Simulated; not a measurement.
# CH₃ on one face of a Ti slab

A Ti(0001) slab of 4 atomic planes with 0.25 of a monolayer of CH₃ on its upper face alone (a = 2.940 Å in the plane for the 1 × 1 cell; the run's own cell, to which the k-points belong, is 2 × 2). Each panel weighs the states by their share in the outer region on that side and the vacuum beyond, unfolded onto the zone of the 1 × 1 surface cell. Computed with PBE (a plane-wave cutoff of 420 eV and 6 × 6 × 1 k-points). Zero is the Fermi level.

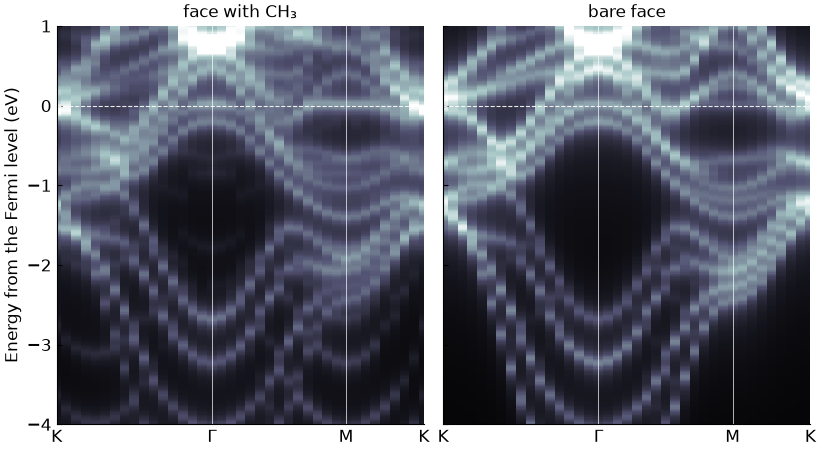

Some levels keep to one side. These, for example, have over 60 % of the weight in the outer layers of one face and under 10 % in those of the other:

```
      held by  point  energy (eV)  share there (%)  share at the other face (%)
face with CH₃      K        −0.06               95                            3
face with CH₃      K         0.33               88                            7
    bare face      K         0.09               99                            0
    bare face      K         0.27               87                            0
```

The region with CH₃ holds one atomic plane of Ti and that of the other face two, so Ti's own bands carry less weight in the former. For comparison, half of the levels shown have more than 24 % of their weight in the outer layers with CH₃ and more than 44 % in those of the other face. In so thin a slab bulk bands appear as separate lines too, which reach both faces. For this picture levels are drawn 160 meV wide (full width at half height); bright means much weight. Each panel has its own colour scale. Spin–orbit coupling is left out.

The run (SCF, states at listed k-points and DOS, PBE, Ti16H3C, 20 atoms, k-mesh 6×6×1, cutoff 420 eV) took 2.4 min on 8 threads of Arm Neoverse V1, shared host.
